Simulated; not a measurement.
C$_{2}$H$_{7}$B: several calculations on one system

Part 1: Relaxation

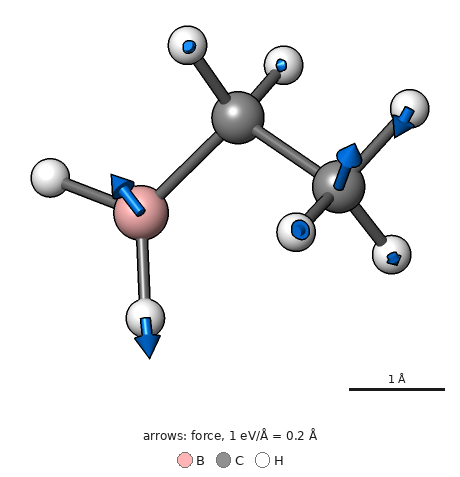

Starting geometry of C2H7B with the computed forces as blue arrows. Style: ball-and-stick. Shown at a tilt.

The run was meant to prepare an end point of a later path (torsion) calculation, from a guessed geometry; whether the relaxed structure still is that end point isn't judged here.

All numbers below come from an electronic-structure code, RKS r2SCAN/def2-SVP. Settings: no spin polarisation; force threshold 0.015 eV/Å; at most 40 steps.

Q: What follows when this structure is relaxed?

A: It isn't relaxed: the largest force vector, on a C atom, is 3.50 eV/Å. The final displacements follow the starting forces only in part (cosine between the two patterns 0.41). The largest move after the best rigid fit is that of an H atom, 0.15 Å. Largest moves by element: H 0.15 Å, C 0.10 Å, B 0.08 Å. Some distances before and after: B–H 1.131 → 1.213 Å, C–H 1.173 → 1.102 Å, C–H 1.143 → 1.102 Å, B–C 1.530 → 1.557 Å. Among the angles between lasting bonds that change: B–C–C 109.9° → 118.8°, C–C–H 106.5° → 112.5°, H–C–H 107.3° → 101.6°. Over 5 accepted moves (6 points after the start) the energy falls by 33.5 kJ/mol. Largest force component: 2.6 eV/Å at the start, 0.0019 eV/Å at the end. The line search rejected the trial step at point 5 of the run, counted from 0. Cost: 24 s on 1 thread of Arm Neoverse V1, on a shared host, peak memory 0.15 GiB.

Part 2: Relaxation

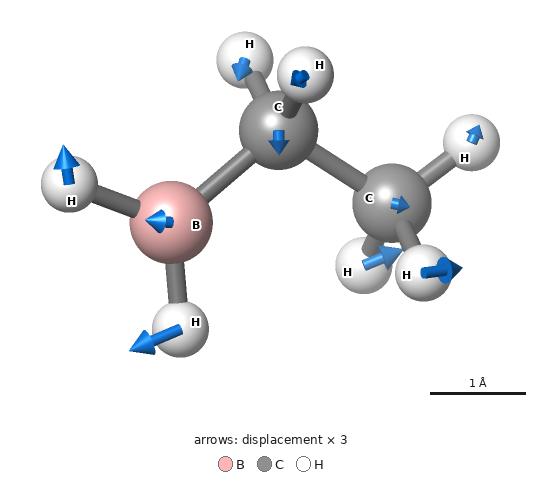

A relaxation of C2H7B. The starting structure is drawn; blue arrows show the displacements, 3 times their true length. The two geometries are superimposed by the best rigid fit.

A ball-and-stick model, seen at a tilt.

The run was meant to prepare an end point of a later path (torsion) calculation, from a guessed geometry; whether the relaxed structure still is that end point isn't judged here.

Level of theory: RKS r2SCAN/def2-SVP.

The input:
```yaml
crystal:
  periodic: [false, false, false]
  atoms:
    - { symbol: B, position_ang: [-0.8988, 0.7983, -0.7001] }
    - { symbol: C, position_ang: [0.4706, 0.3168, -0.2175] }
    - { symbol: C, position_ang: [0.306, -0.8944, 0.6804] }
    - { symbol: H, position_ang: [-1.8702, 0.316, -0.3776] }
    - { symbol: H, position_ang: [-1.007, 1.7744, -1.4443] }
    - { symbol: H, position_ang: [0.9854, 1.1538, 0.3316] }
    - { symbol: H, position_ang: [1.1123, 0.0524, -1.0998] }
    - { symbol: H, position_ang: [-0.35329, -0.5486, 1.58721] }
    - { symbol: H, position_ang: [-0.28669, -1.71913, 0.15652] }
    - { symbol: H, position_ang: [1.24278, -1.26222, 1.06855] }
basis:
  gaussian: { orbitals: def2-SVP }
hamiltonian:
  xc: r2scan
relax:
  f_tol: 0.015
  max_steps: 40
```

Launched with:
```bash
dft run input.yaml --threads 1 --pin off --max-ram 2048MiB --backend cpu --events-out ev --progress --plain --runs-dir out
```

Question: Which element moves most?

Answer: Hydrogen: up to 0.20 Å, against 0.10 Å for boron.

Question: What did the optimiser do to the structure, and how much energy did it gain?

Answer: Over 4 geometry steps the energy falls by 7.66 kcal/mol. The largest force component goes from 2.2 to 0.012 eV/Å. The largest move after the best rigid fit is that of H4, 0.20 Å. By element the largest moves are H 0.20 Å, B 0.10 Å, C 0.09 Å. Among the contacts that change: B1–H4 1.131 → 1.213 Å, C3–H8 1.173 → 1.102 Å, C3–H9 1.143 → 1.102 Å, B1–C2 1.530 → 1.556 Å. Bond angles that change, for instance: B1–C2–C3 109.9° → 118.7°, H6–C2–H7 107.3° → 101.6°, C2–C3–H8 106.5° → 111.1°.

Part 3: Path

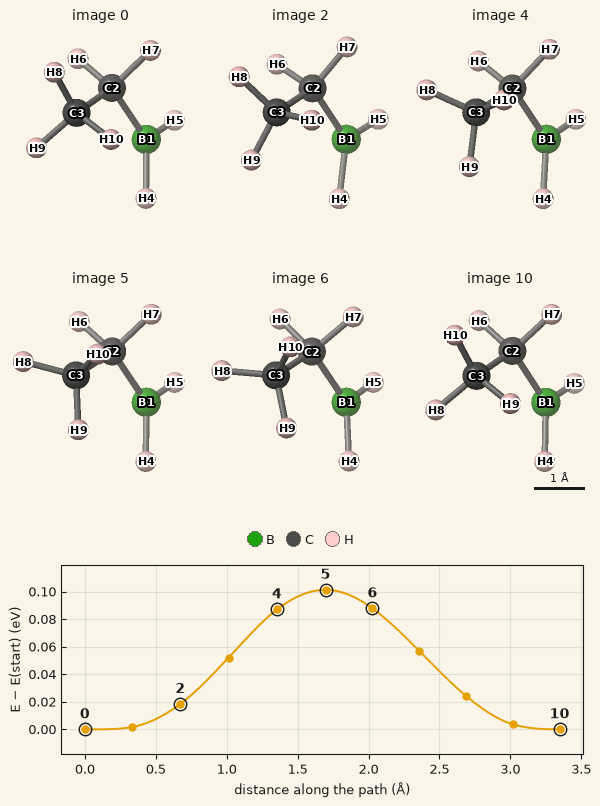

A search for the minimum-energy path of C$_{2}$H$_{7}$B by the nudged elastic band. Images are numbered from 0 (start) to 10 (end). The picture is a ball-and-stick view, seen from a free direction.

Method: RKS r2SCAN/def2-SVP. Set-up: 9 movable images; climbing image; force threshold 0.05 eV/Å; iteration limit 49; starting path through a guess of the saddle point.

> Describe the mechanism and the energy profile.

The barrier is about 0.101 eV in both directions, with image 5 at the top; the ends have the same energy. The motion is a rotation about the C2–C3 bond by about 120°. No bond forms or breaks between the ends. The band converged in 7 iterations. The largest component of the band force went from 4 to 0.049 eV/Å. The climbing image converged on the top of the path. Its vibrational analysis gives 2 imaginary modes over 30i cm⁻¹, so it isn't confirmed as a transition state.

The run took 3.5 min on 1 thread of Arm Neoverse V1, with other jobs on the host, peak memory 0.15 GiB.
